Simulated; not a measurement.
**AlH5Si2: density, localisation and related maps**

```xyz
8

Al   -0.3885   -1.2064   -0.7105
Si   -2.1432   -1.0791   -2.2221
Si   -1.9022    0.9715   -0.9477
H     0.4693   -1.5403    0.5802
H    -2.2148   -1.7233   -0.7102
H    -3.0860    1.4470   -0.1718
H    -1.3392    2.0918   -1.7539
H    -0.8408    0.7835    0.1629
```

Geometry: B3LYP-D3(BJ)/def2-SVP.

All numbers below come from an electronic-structure code, isolated molecule in a Gaussian basis; Kohn-Sham density functional theory, functional PBE0.

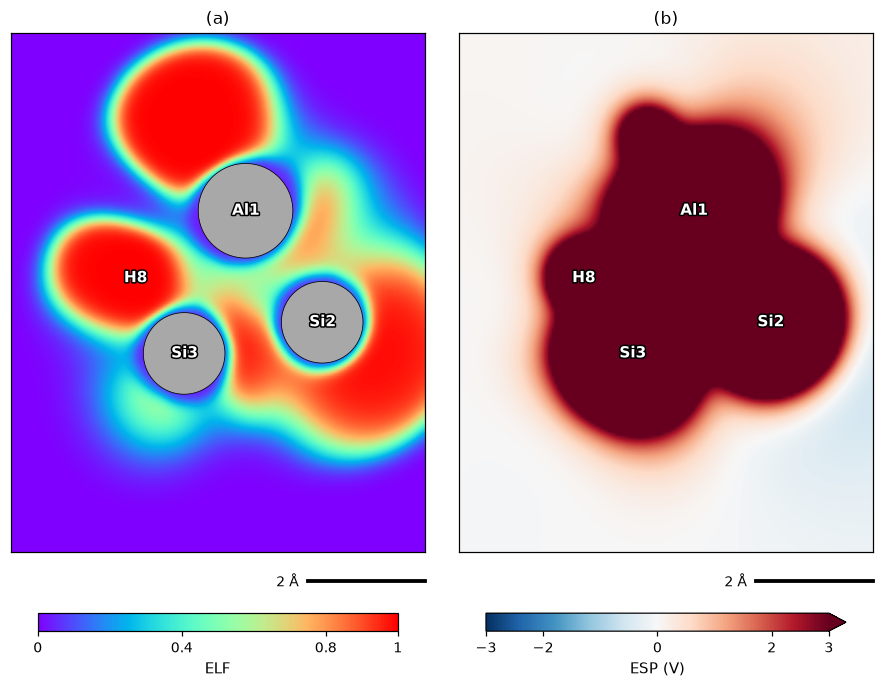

Figure 1. (a) ELF; (b) electrostatic potential on the plane of atoms Al1, Si2 and Si3. Grey discs cover the atomic cores in the ELF map.

### Describe what can be read from this map.

Atoms in the plane: Al, Si and H.
Al–Si (2.32 Å): the ELF peaks at about 0.65 in the valence shell of Si, 1.2 Å from its nucleus, and is about 0.65 at the midpoint.
Si–Si (2.43 Å): the ELF peaks at about 0.95 between the atoms, as expected for localised, covalent bonding.
Al–Si (2.66 Å): the ELF peaks at about 0.65 in the valence shell of Si, 1.1 Å from its nucleus, and is about 0.60 at the midpoint.
The ELF also peaks beside Si2, away from the bonds: lone-pair regions.
In this plane, outside the dense part of the molecule, the potential is most negative (−0.5 V) near H5, which lies off the plane.

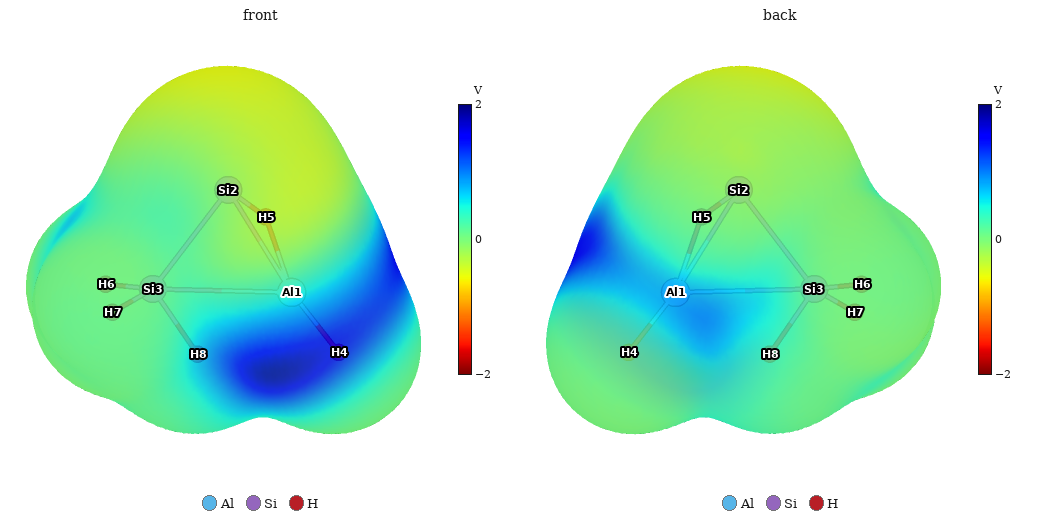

Figure 2. The molecular electrostatic potential painted on the density surface at 0.001 e/bohr³, seen from the front and from behind; the colour scale runs from red (negative) to blue (positive).

### Describe the electrostatic potential map.

The most negative region (about −0.5 V) lies over H5, the most positive (about +1.8 V) over Al1.

### How polar is the molecule by this calculation?

Its dipole moment is 1.51 D.

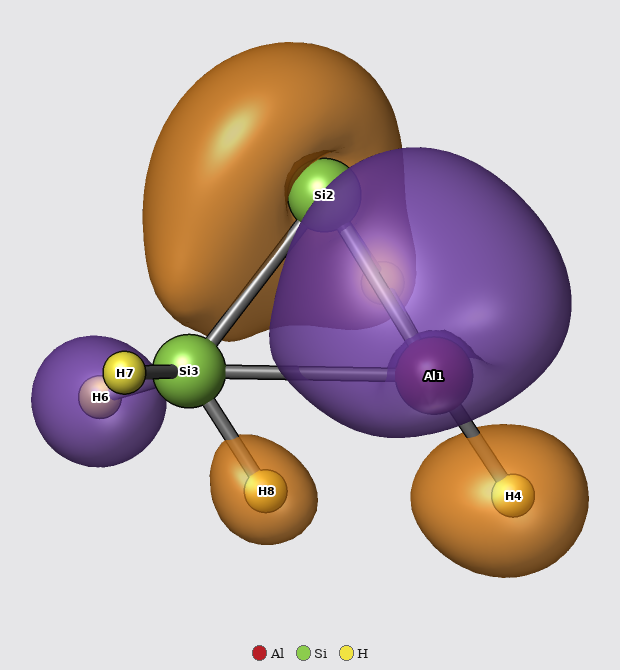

Figure 3. The HOMO at ±0.08 Å⁻³ᐟ² (orange and purple are the two phases), seen at a tilt.

### What is the character of this orbital?

Its weight (Hirshfeld) is mainly on Si2 (about 45 %) and Al1 (about 35 %). Its energy is −6.53 eV.

The run behind this (8 atoms in its input) took 15 s (wall time) on one thread of Intel Xeon at 2.5 GHz (Skylake/Cascade Lake). Command: `dft run input.yaml --threads 1 --pin off --max-ram 2610MiB --events-out events.jsonl --progress --plain --runs-dir runs`. The host was shared, and the program was a development build.
